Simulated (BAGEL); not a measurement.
# C3H3ClN+ (SMILES C[c+]1nc1Cl) at HF/6-31G(d) (density fitting with qzvpp-jkfit, spherical functions)

Aim: the vertical ionisation energy of C3H3ClN+ at HF/6-31G* (density fitting with qzvpp-jkfit, spherical functions), from 2 runs. 

The results are computed with BAGEL 1.2.2.

6 further runs of the same task are left out: 4 that didn't finish, 2 set aside as unsound or not needed.

**1. The system as given**

C3H3ClN+: 8 atoms, total charge +1, spin state singlet. As SMILES, `C[c+]1nc1Cl`. The shape is that of a GFN2-xTB optimisation.

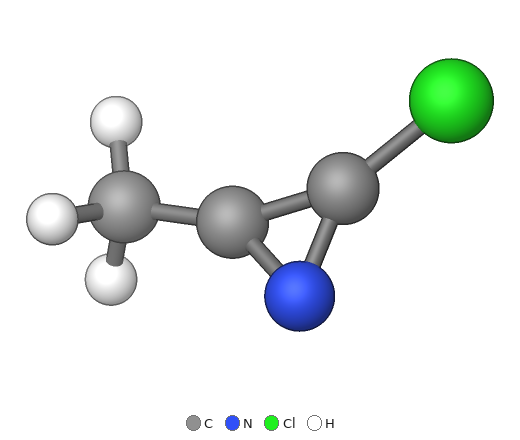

Viewed from a chosen angle; carbon grey, nitrogen blue, chlorine green, hydrogen white.

**2. A single-point energy at HF/6-31G(d) (density fitting with qzvpp-jkfit, spherical functions)**

Input file input.json:

```json
{ "bagel" : [

{
  "title" : "molecule",
  "basis" : "6-31gs.json",
  "df_basis" : "qzvpp-jkfit",
  "angstrom" : true,
  "geometry" : [
    { "atom" : "C", "xyz" : [   -0.644300,   -0.730100,    0.642000 ] },
    { "atom" : "C", "xyz" : [    0.310650,    0.052230,   -0.051310 ] },
    { "atom" : "N", "xyz" : [    1.618920,    0.293500,   -0.243570 ] },
    { "atom" : "C", "xyz" : [    0.742990,    1.045730,   -0.933890 ] },
    { "atom" : "Cl", "xyz" : [    0.560350,    2.227350,   -2.000480 ] },
    { "atom" : "H", "xyz" : [   -0.507840,   -0.579460,    1.722780 ] },
    { "atom" : "H", "xyz" : [   -0.408370,   -1.794750,    0.508920 ] },
    { "atom" : "H", "xyz" : [   -1.672400,   -0.514500,    0.355550 ] }
  ]
},
{
  "title" : "hf",
  "charge" : 1
},
{
  "title" : "print",
  "file" : "orbitals.molden",
  "orbitals" : true
}

]}
```

The basis set 6-31G* is read from a file made from the Basis Set Exchange's data (not shown).

Command:

```console
$ BAGEL_NUM_THREADS=1 BAGEL input.json > input.out
```

Standard output:

```text
* using 1 threads per process

  ===============================================================
  ===============================================================

  *** Geometry ***

  { "atom" : "C", "xyz" : [     -1.217551,     -1.379689,      1.213204 ] },
  { "atom" : "C", "xyz" : [      0.587043,      0.098700,     -0.096962 ] },
  { "atom" : "N", "xyz" : [      3.059315,      0.554635,     -0.460281 ] },
  { "atom" : "C", "xyz" : [      1.404048,      1.976143,     -1.764796 ] },
  { "atom" : "Cl", "xyz" : [      1.058908,      4.209081,     -3.780359 ] },
  { "atom" : "H", "xyz" : [     -0.959679,     -1.095021,      3.255582 ] },
  { "atom" : "H", "xyz" : [     -0.771707,     -3.391586,      0.961719 ] },
  { "atom" : "H", "xyz" : [     -3.160378,     -0.972264,      0.671892 ] },

  Number of auxiliary basis functions:      484

  Since a DF basis is specified, we compute 2- and 3-index integrals:
    o Being stored without compression. Storage requirement is 0.025 GB

  Number of basis functions:       80
  Number of electrons      :       45

    * METHOD: MOLECULE                             0.21

  *** RHF ***

  === Nuclear Repulsion ===
   189.4285095231

      * DIIS with orbital gradients will be used.

  === RHF iteration (6-31gs.json) ===
      0       -628.76967873          0.01701138           0.06
      1       -628.86443085          0.01160240           0.06
      2       -628.91565993          0.00188901           0.06
      3       -628.91841002          0.00046158           0.06
      4       -628.91858341          0.00017339           0.06
      5       -628.91862775          0.00007353           0.06
      6       -628.91863506          0.00002694           0.06
      7       -628.91863585          0.00001111           0.06
      8       -628.91863598          0.00000316           0.06
      9       -628.91863600          0.00000111           0.06
     10       -628.91863600          0.00000036           0.06
     11       -628.91863600          0.00000014           0.06
     12       -628.91863600          0.00000006           0.06
     13       -628.91863600          0.00000003           0.06
     14       -628.91863600          0.00000001           0.06
     15       -628.91863600          0.00000000           0.06
    * SCF iteration converged.

    * Permanent dipole moment:
           (    0.856275,     0.709466,    -0.639148) a.u.

    * METHOD: HF                                   1.14

    * METHOD: PRINT                                0.01

  ===============================================================
```

Wall time 1.6 s (1 thread of Arm Neoverse V2, shared host); peak memory 0.11 GiB.

**3. Doublet [C3H3ClN]2+ at the same level**

Input file input.json:

```json
{ "bagel" : [

{
  "title" : "molecule",
  "basis" : "6-31gs.json",
  "df_basis" : "qzvpp-jkfit",
  "angstrom" : true,
  "geometry" : [
    { "atom" : "C", "xyz" : [      -0.644300,      -0.730100,       0.642000 ] },
    { "atom" : "C", "xyz" : [       0.310650,       0.052230,      -0.051310 ] },
    { "atom" : "N", "xyz" : [       1.618920,       0.293500,      -0.243570 ] },
    { "atom" : "C", "xyz" : [       0.742990,       1.045730,      -0.933890 ] },
    { "atom" : "Cl", "xyz" : [       0.560350,       2.227350,      -2.000480 ] },
    { "atom" : "H", "xyz" : [      -0.507840,      -0.579460,       1.722780 ] },
    { "atom" : "H", "xyz" : [      -0.408370,      -1.794750,       0.508920 ] },
    { "atom" : "H", "xyz" : [      -1.672400,      -0.514500,       0.355550 ] }
  ]
},

{
  "title" : "uhf",
  "charge" : 2,
  "nopen" : 1
},

{
  "title" : "print",
  "file" : "orbitals.molden",
  "orbitals" : true
}

]}
```

The basis set 6-31G* is read from a file made from the Basis Set Exchange's data (not shown).

Command:

```console
$ BAGEL_NUM_THREADS=1 BAGEL input.json > input.out
```

Standard output:

```text
* using 1 threads per process

  ===============================================================
  ===============================================================

  *** Geometry ***

  { "atom" : "C", "xyz" : [     -1.217551,     -1.379689,      1.213204 ] },
  { "atom" : "C", "xyz" : [      0.587043,      0.098700,     -0.096962 ] },
  { "atom" : "N", "xyz" : [      3.059315,      0.554635,     -0.460281 ] },
  { "atom" : "C", "xyz" : [      1.404048,      1.976143,     -1.764796 ] },
  { "atom" : "Cl", "xyz" : [      1.058908,      4.209081,     -3.780359 ] },
  { "atom" : "H", "xyz" : [     -0.959679,     -1.095021,      3.255582 ] },
  { "atom" : "H", "xyz" : [     -0.771707,     -3.391586,      0.961719 ] },
  { "atom" : "H", "xyz" : [     -3.160378,     -0.972264,      0.671892 ] },

  Number of auxiliary basis functions:      484

  Since a DF basis is specified, we compute 2- and 3-index integrals:
    o Being stored without compression. Storage requirement is 0.025 GB

  Number of basis functions:       80
  Number of electrons      :       45

    * METHOD: MOLECULE                             0.21

  *** Open-shell HF ***

  === Nuclear Repulsion ===
   189.4285095231

      * DIIS with orbital gradients will be used.

  === UHF iteration (6-31gs.json) ===
      0       -628.09262449          0.03952418           0.12
      1       -628.20636597          0.02951377           0.12
      2       -628.23409910          0.02499539           0.12
      3       -628.29146806          0.00213141           0.13
      4       -628.29251796          0.00097079           0.12
      5       -628.29308258          0.00058979           0.12
      6       -628.29337092          0.00039498           0.12
      7       -628.29363785          0.00031025           0.12
      8       -628.29387005          0.00024352           0.12
      9       -628.29412108          0.00020150           0.12
[... 28 lines of this table left out ...]
     38       -628.29479488          0.00000001           0.12
     39       -628.29479488          0.00000001           0.12
     40       -628.29479488          0.00000001           0.12
     41       -628.29479488          0.00000001           0.12
    * SCF iteration converged.

    * S^2 (UHF) is 0.7934

    * Permanent dipole moment:
           (    0.356270,     1.158525,    -1.053911) a.u.

    * METHOD: UHF                                  5.33

    * METHOD: PRINT                                0.01

  ===============================================================
```

Wall time 5.7 s (1 thread of Arm Neoverse V2, shared host); peak memory 0.11 GiB.

**4. Results**

At HF/6-31G* (density fitting with qzvpp-jkfit, spherical functions):

| quantity | value |
| --- | --- |
| singlet C3H3ClN+: total energy | -628.91864 Eh |
| singlet C3H3ClN+: HOMO energy | -18.11 eV |
| singlet C3H3ClN+: LUMO energy | -3.57 eV |
| singlet C3H3ClN+: HOMO–LUMO gap | 14.54 eV |
| doublet [C3H3ClN]2+: total energy | -628.29479 Eh |
| doublet [C3H3ClN]2+: ⟨S²⟩ | 0.793 |
| vertical ionisation energy (to the doublet dication) | 16.976 eV |

**Reading.** Removing an electron at fixed nuclei costs 16.98 eV (391 kcal/mol). −ε(HOMO) before ionisation, 18.11 eV, is 1.14 eV above this ionisation energy.
